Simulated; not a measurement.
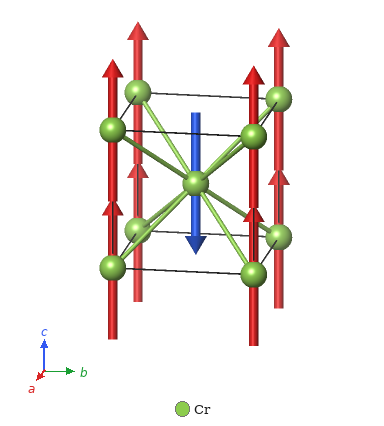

Crystal structure, ball-and-stick style, seen slightly off an axis. The edges of the cell (the run's own, in a reduced setting) are marked. Arrows are the site magnetic moments above 0.25 μB; longer means larger, and red and blue are up and down (without spin-orbit coupling the axis itself is arbitrary).

This is the state reached for Cr. Theory: DFT r2SCAN, scalar-relativistic, plane waves, PAW. Numerical settings: wavefunction cutoff 600 eV, k-points about 0.21 Å⁻¹ apart, Gaussian smearing of 0.05 eV, collinear spins.

Characterise the magnetic order.

Antiferromagnetic (within this cell). Site moments: 1 Cr +2.4 μB and 1 Cr −2.4 μB. The net spin moment of the whole cell is 0.0 μB.

Origin of the cell: the standard structure of this element. Earlier steps of the study may have refined or changed the cell and positions. The program was used for an electronic-structure calculation on it.

A run of the r2SCAN single point behind this (2 atoms in its input) took 8.5 s (wall time) on 2 threads (processor not recorded). The program was a development build.
